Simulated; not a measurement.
# Molecular dynamics of H17ClO8 (part 4 of 4)

H17ClO8 (disordered cell, 26 atoms in the cell); DFT PBE-D3(BJ), scalar-relativistic, plane waves, PAW, no spin polarisation; cutoff 420 eV, 1×1×1 k-mesh, Fermi–Dirac smearing of 0.05 eV. It belongs to a series of runs on one base structure; here: dynamics from the last frame of the run before.

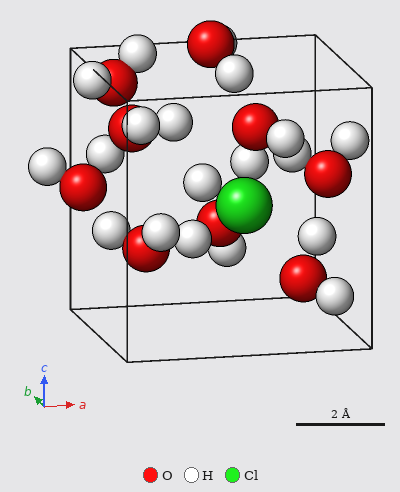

Figure 1. The geometry at step 400 of the log (spheres-only view of the cell of the calculation, seen slightly off an axis).

### Trajectory as extended XYZ, continued
```
26
Lattice="5.8440 0.0000 0.0000 0.0000 5.5665 0.0000 0.0000 0.0000 6.1158" Properties=species:S:1:pos:R:3:forces:R:3 step=376 time_fs=188.0 energy=-5890.61854 temperature=885.1 pressure_GPa=8.46
O     3.2749   -0.3697    6.0703    0.7607  -0.2343  -0.6692
H     3.7542    0.4945    6.0382   -0.6037  -0.7173  -0.1279
H     3.6289   -1.0248    5.3387   -0.5394   1.0267   1.5046
O     1.2196    2.8568    1.9935   -0.8692   0.0955  -0.3995
H     0.4561    3.6282    2.3523    0.8903  -0.7856   0.2911
H     2.1706    3.3055    2.0318    0.8928  -0.3829   0.6190
O     4.7240    2.0553    1.1879    0.9885  -0.3645   3.0004
H     5.1596    1.2521    0.9100    0.6968  -0.6697  -1.2613
H     5.1073    1.9548    2.1618   -2.0386   0.6591  -2.3778
O     0.6211    4.1828   -0.5164   -5.1506  -0.3720  -4.3395
H     1.1938    4.2272    0.1392    4.2815   0.2906   4.8151
H    -0.2576    3.9217   -0.1466    0.9096  -0.2517  -0.0925
O     3.4614    3.9639    2.1404   -1.3309   0.7976   0.4948
H     3.3290    4.4717    1.2804    0.7551  -0.0438  -0.6935
H     3.2299    4.8265    2.7232    0.0521  -0.6197  -0.6241
O     0.4731    1.2539    5.1758    0.7093  -0.2541  -0.6276
H     1.4316    1.6048    5.1342   -1.8205  -1.3069  -0.0530
H     0.4570    0.2362    5.1813    0.8554   1.7217   0.3480
O     5.9188    4.6339    3.0082    1.4913   1.5042   0.3622
H     6.6326    4.8988    3.6636   -0.3726  -0.3514  -0.9118
H     5.1282    4.7589    3.5172   -1.2164  -0.0120   0.1336
O     3.8390    3.1685    4.6129   -0.5384   0.9395   3.2820
H     3.6860    3.5413    3.7812   -0.5386   0.2037  -2.9664
H     4.5224    2.5278    4.5413    1.3224  -1.3423  -0.0641
Cl    2.9657    0.8067    3.3655   -0.5170   0.1198   0.4081
H     1.1478    2.0055    2.4896    0.9301   0.3496  -0.0508
26
Lattice="5.7727 0.0000 0.0000 0.0000 5.5050 0.0000 0.0000 0.0000 6.1433" Properties=species:S:1:pos:R:3:forces:R:3 step=400 time_fs=200.0 energy=-5890.29129 temperature=976.7 pressure_GPa=12.29
O     3.2358   -0.2964    6.1303   -0.1499  -0.6570   1.2478
H     3.6144    0.5651    5.9412    0.2996   0.2403  -0.3190
H     3.6131   -1.0269    5.5834    0.0562   0.1706  -0.3290
O     1.1162    2.7571    1.9953    3.5483  -3.1188  -1.5395
H     0.4203    3.2783    2.3379   -1.2594   2.0179   1.4056
H     2.3370    3.2570    2.0386   -0.1725   1.1957  -0.3648
O     4.6397    2.0085    1.2654   -0.2846   0.8416   1.6622
H     5.2128    1.3025    0.9758    0.7733  -0.4240  -0.4994
H     5.0080    2.1883    2.1966   -1.4699  -0.7435  -2.0253
O     0.7073    4.2043   -0.5534   -4.3066  -0.5649  -4.7559
H     1.2927    4.3148    0.0725    4.9589   0.4364   5.3186
H     0.0436    3.5587   -0.3130   -0.2565  -0.5908   0.3848
O     3.1611    4.0003    2.1971    0.2734  -1.1305   0.3921
H     3.4816    4.6471    1.4599   -0.9295  -0.5568  -0.1044
H     2.8912    4.5902    3.0328    0.0961   0.4787  -1.4775
O     0.4088    1.2180    5.2032    0.3660  -2.1829   0.5355
H     1.3839    1.1871    5.3014    0.0734   1.0638  -0.5669
H     0.3771    0.2184    5.4981   -0.9039   1.4286  -0.7005
O     5.8387    4.5445    3.0863    0.2296   1.6324   0.6683
H     6.4545    4.9486    3.7475    0.5850  -0.6330  -0.7268
H     5.0805    4.9021    3.5358   -1.6029   0.2490  -0.2046
O     3.7703    3.0472    4.6414    1.0123  -0.5154   3.2595
H     3.6941    3.3302    3.7682   -0.2532   0.6527  -2.7272
H     4.2606    2.2005    4.5330   -0.1904   0.3399   0.3888
Cl    2.9478    0.7786    3.3517   -0.5674   0.4572   0.9943
H     1.2688    1.9526    2.5422    0.0745  -0.0869   0.0835
```

### Results in brief

| quantity | value |
| --- | --- |
| outcome | finished |
| mean temperature over the second half | 1111 K |
| trajectory | 400 steps, 200 fs |
| ensemble | npt_langevin |
| temperature in the input | 1000.0 K |
| time step | 0.5 fs |
| electrons treated | 72 |
| potential energy (free energy of the electrons) (last step) | −5890.3042 eV |
| Fermi energy (last step) | 2.514 eV |
| pressure (without the kinetic term) (last step) | 10.49 GPa |
| largest force (length of the vector) (last step) | 7.287 eV/Å |
| wall time | 11 min |
| peak memory | 0.38 GiB |

The input asks for low accuracy. The k-point mesh may be coarse for a cell of this size, so the results may not be converged. So short a trajectory is not equilibrated. The logged temperature at the start can lie below the typed one, since it is counted over all degrees of freedom.

Hardware: one thread of Arm Neoverse V1. The host was shared, and the program was a development build.
